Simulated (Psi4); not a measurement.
# wB97X-V/cc-pVDZ run of C3H8S (2-propanethiol)

What is the energy change on altering one bond length of C3H8S (2-propanethiol) at wB97X-V/cc-pVDZ? 

The results are computed with Psi4 1.11.

**1. The system as given**

C3H8S: 12 atoms, total charge 0, spin state singlet. As SMILES, `CC(C)S`. The shape is that of a PBE0-D4/def2-TZVP optimisation. This is one conformer, not always the lowest.

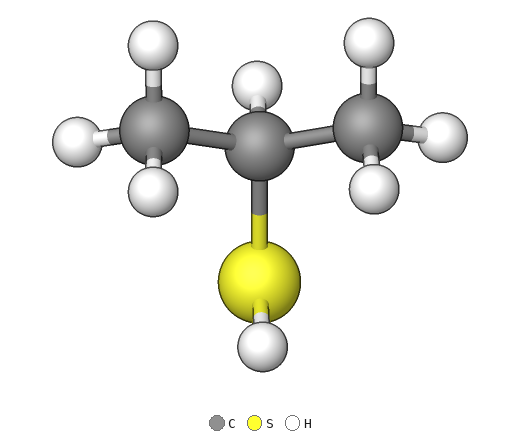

Viewed from a chosen angle; carbon grey, sulfur yellow, hydrogen white.

**2. The energy at wB97X-V/cc-pVDZ**

The input, run_ase.py:

```python
import numpy as np
from ase.calculators.psi4 import Psi4
from ase import Atoms

a = Atoms(['C', 'C', 'C', 'S', 'H', 'H', 'H', 'H', 'H', 'H', 'H', 'H'], positions=[
    [-0.718200, 0.903300, -0.645500],
    [0.229200, -0.261600, -0.424100],
    [0.999400, -0.139100, 0.877800],
    [-0.623700, -1.866000, -0.560300],
    [-1.246200, 0.810700, -1.595000],
    [-1.464100, 0.948900, 0.153100],
    [-0.167900, 1.849300, -0.642300],
    [0.939900, -0.306500, -1.256300],
    [1.569200, 0.795200, 0.898300],
    [0.314200, -0.130300, 1.730200],
    [1.691000, -0.971700, 1.009800],
    [-1.445700, -1.687500, 0.488200],
])
calc = Psi4(atoms=a, method='wb97x-v', basis='cc-pVDZ', memory='1600MB', num_threads=1, charge=0, multiplicity=1, label='calc')
calc.psi4.set_options({'puream': True, 'e_convergence': 1e-09, 'd_convergence': 1e-08, 'scf_type': 'pk', 'dft_radial_points': 99, 'dft_spherical_points': 590})
a.calc = calc

print(f'energy: {a.get_potential_energy():.6f} eV')
```

Run with:

```console
$ python run_ase.py
```

calc.dat:

```text
[...]
  Running in c1 symmetry.
[...]
  Nuclear repulsion =  170.634559775542073
[...]
  Multiplicity = 1
[...]
  Nalpha       = 21
  Nbeta        = 21
[...]
    Number of basis functions: 100
[...]
   @RKS iter   1:  -517.07865566320788   -3.03929e-01   5.29180e-03 ADIIS/DIIS
[...]
   @RKS iter  11:  -517.24019589262798   -3.86535e-12   3.02629e-09 DIIS
[...]
    Orbital Energies [Eh]
    ---------------------
    Doubly Occupied:
       1A    -88.861494     2A    -10.318960     3A    -10.279611
       4A    -10.279587     5A     -8.029238     6A     -5.986317
       7A     -5.982136     8A     -5.974933     9A     -0.957705
      10A     -0.832137    11A     -0.823194    12A     -0.699986
      13A     -0.578472    14A     -0.556045    15A     -0.527877
      16A     -0.497448    17A     -0.491601    18A     -0.455319
      19A     -0.441713    20A     -0.409935    21A     -0.331319
[...]
  @RKS Final Energy:  -517.24019589262798
   => Energetics <=
    Nuclear Repulsion Energy =            170.6345597755420727
    One-Electron Energy =               -1047.4500188449187590
    Two-Electron Energy =                 391.7161231367999790
    DFT Exchange-Correlation Energy =     -32.3062099951190618
    Empirical Dispersion Energy =           0.0000000000000000
    VV10 Nonlocal Energy =                  0.1653500350676911
    Total Energy =                       -517.2401958926279804
[...]
 Multipole Moments:
 ------------------------------------------------------------------------------------
     Multipole            Electronic (a.u.)      Nuclear  (a.u.)        Total (a.u.)
 ------------------------------------------------------------------------------------
 L = 1.  Multiply by 2.5417464519 to convert [e a0] to [Debye]
 Dipole X            :         -1.4077993            1.5106095            0.1028102
 Dipole Y            :         -5.7712057            6.3549007            0.5836950
 Dipole Z            :         -2.3612863            2.6446530            0.2833667
 Magnitude           :                                                    0.6569372
[...]
```

On the terminal:

```text
energy: -14074.822638 eV
```

Wall time 8.3 min (1 thread of Intel Xeon Platinum 8259CL at 2.50GHz (Skylake/Cascade Lake), shared host); peak memory 1 GiB.

**3. The distorted shape, same level**

The input, input.inp:

```
memory 1.6 GB

molecule m {
  C     -1.073524     0.925748    -0.229430
  C     -0.126124    -0.239152    -0.008030
  C      0.644076    -0.116652     1.293870
  S     -0.979024    -1.843552    -0.144230
  H     -1.601524     0.833148    -1.178930
  H     -1.819424     0.971348     0.569170
  H     -0.523224     1.871748    -0.226230
  H      0.939900    -0.306500    -1.256300
  H      1.213876     0.817648     1.314370
  H     -0.041124    -0.107852     2.146270
  H      1.335676    -0.949252     1.425870
  H     -1.801024    -1.665052     0.904270
  units angstrom
  symmetry c1
  no_reorient
  no_com
}

set {
  basis cc-pVDZ
  reference rks
  puream true
  e_convergence 1e-09
  d_convergence 1e-08
  scf_type pk
  dft_radial_points 99
  dft_spherical_points 590
}

energy("wb97x-v")
```

Run with:

```console
$ psi4 input.inp input.out -n 1
```

input.out:

```text
[...]
  Running in c1 symmetry.
[...]
  Nuclear repulsion =  168.486986632925920
[...]
  Multiplicity = 1
[...]
  Nalpha       = 21
  Nbeta        = 21
[...]
    Number of basis functions: 100
[...]
   @RKS iter   1:  -516.99106196072034   -4.62731e-01   5.42165e-03 ADIIS/DIIS
[...]
   @RKS iter  11:  -517.16803619486166   -1.25056e-11   6.14117e-09 DIIS
[...]
    Orbital Energies [Eh]
    ---------------------
    Doubly Occupied:
       1A    -88.867270     2A    -10.361783     3A    -10.285872
       4A    -10.285847     5A     -8.034643     6A     -5.991841
       7A     -5.987602     8A     -5.980176     9A     -0.955319
      10A     -0.837041    11A     -0.828435    12A     -0.671547
      13A     -0.570508    14A     -0.558154    15A     -0.532851
      16A     -0.501961    17A     -0.494712    18A     -0.461100
      19A     -0.415417    20A     -0.390283    21A     -0.335065
[...]
  @RKS Final Energy:  -517.16803619486166
   => Energetics <=
    Nuclear Repulsion Energy =            168.4869866329259196
    One-Electron Energy =               -1043.0117930114238334
    Two-Electron Energy =                 389.3933605060030345
    DFT Exchange-Correlation Energy =     -32.2016524534147095
    Empirical Dispersion Energy =           0.0000000000000000
    VV10 Nonlocal Energy =                  0.1650621310480135
    Total Energy =                       -517.1680361948616564
[...]
 Multipole Moments:
 ------------------------------------------------------------------------------------
     Multipole            Electronic (a.u.)      Nuclear  (a.u.)        Total (a.u.)
 ------------------------------------------------------------------------------------
 L = 1.  Multiply by 2.5417464519 to convert [e a0] to [Debye]
 Dipole X            :         40.1771107          -40.2411207           -0.0640100
 Dipole Y            :         47.1033196          -46.5098109            0.5935087
 Dipole Z            :        -14.1279958           14.6062034            0.4782077
 Magnitude           :                                                    0.7648741
[...]
```

Run time: 7.2 min. Hardware: 1 thread of Intel Xeon Platinum 8259CL at 2.50GHz (Skylake/Cascade Lake), shared host; peak memory 0.98 GiB.

**4. Summary of results**

Level: wB97X-V/cc-pVDZ.

```
                                                         quantity          value
                                        first shape: total energy  -517.24020 Eh
                                       first shape: dipole moment         1.67 D
                                         first shape: HOMO energy       -9.02 eV
                                         first shape: LUMO energy        3.15 eV
                                       first shape: HOMO–LUMO gap       12.16 eV
                                    distorted shape: total energy  -517.16804 Eh
                                   distorted shape: dipole moment         1.94 D
                                     distorted shape: HOMO energy       -9.12 eV
                                     distorted shape: LUMO energy        1.90 eV
                                   distorted shape: HOMO–LUMO gap       11.01 eV
energy change with the C2–H8 bond stretched from 1.095 to 1.643 Å       1.964 eV
```

In words: With the C2–H8 bond stretched from 1.095 to 1.643 Å the energy rises by 1.96 eV (189 kJ/mol). The first shape isn't relaxed at this level, so the change isn't measured from a minimum.
